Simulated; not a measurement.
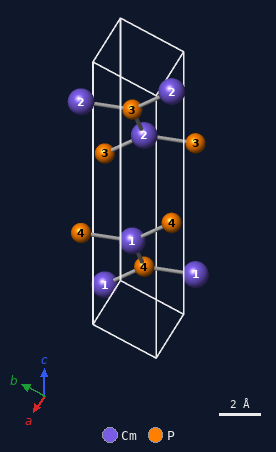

Solid CmP (built on the hBN type), before the relaxation. Style: ball-and-stick. Shown: the cell of the calculation, from a free direction.

Case: volume × 0.980.

These are results of an electronic-structure code, DFT PBEsol, scalar-relativistic, plane waves, PAW, not measurements.

The input:
```yaml
crystal:
  lattice:
    - [4.5745387683, 0.0, 0.0]
    - [-2.2872693841, 3.961666784, 0.0]
    - [0.0, 0.0, 14.8560755887]
  atoms:
    - { symbol: Cm, position: [0.3333333333, 0.6666666667, 0.25], spin: 7.14 }
    - { symbol: Cm, position: [0.6666666667, 0.3333333333, 0.75], spin: 7.14 }
    - { symbol: P, position: [0.3333333333, 0.6666666667, 0.75] }
    - { symbol: P, position: [0.6666666667, 0.3333333333, 0.25] }
basis:
  ecutwfc: 420
  ecutrho_ratio: 4
kpoints:
  mp_grid: { grid: [8, 8, 2] }
hamiltonian:
  xc: pbesol
scf:
  occupations: { method: gaussian, width: 0.05 }
output:
  forces: true
  stress: true
  eigenvalues: true
  populations: true
magnetization:
  spin_polarized: true
relax:
  f_tol: 0.01
  max_steps: 40
  cell: { stress_tol: 0.1, fix: [volume] }
```

Command:
```bash
dft run input.yaml --threads 4 --pin off --max-ram 4096MiB --backend cpu --events-out ev --progress --plain --runs-dir out
```

Question: Predict the outcome.

Answer: Over 1 accepted move (2 points after the start) the energy falls by 2.2 meV per atom. All forces vanish by symmetry, so only the cell relaxes. Pressure: 0.45 GPa at the start and −0.02 GPa at the end. At 1 point the geometry stayed and the basis and grid were re-selected for the new cell (energy shift of less than 0.05 meV per atom at most each time). No atom moves by more than 0.005 Å relative to the cell. The drawn cell changes at constant volume: a = b 4.575 → 4.605 Å (+0.7 %), c 14.856 → 14.660 Å (−1.3 %). Some distances before and after: Cm1–P4 2.641 → 2.659 Å. The space group stays P6_3/mmc (No. 194). The run may lie on a higher electronic state than the lowest, so the end point isn't shown to be the ground-state structure.

The structure at the end:

```
Cm P
1.0
     4.60511    0.00000    0.00000
    -2.30255    3.98814    0.00000
     0.00000    0.00000   14.65951
Cm P
2 2
Direct
  0.33333 0.66667 0.25000
  0.66667 0.33333 0.75000
  0.33333 0.66667 0.75000
  0.66667 0.33333 0.25000
```

The end point in the same view:

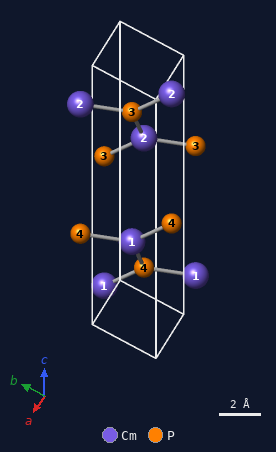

Cost: the PBEsol fixed-volume relaxation behind this (4 atoms in its input) took 23 s of wall time on 4 threads (processor not recorded). The program was a development build.
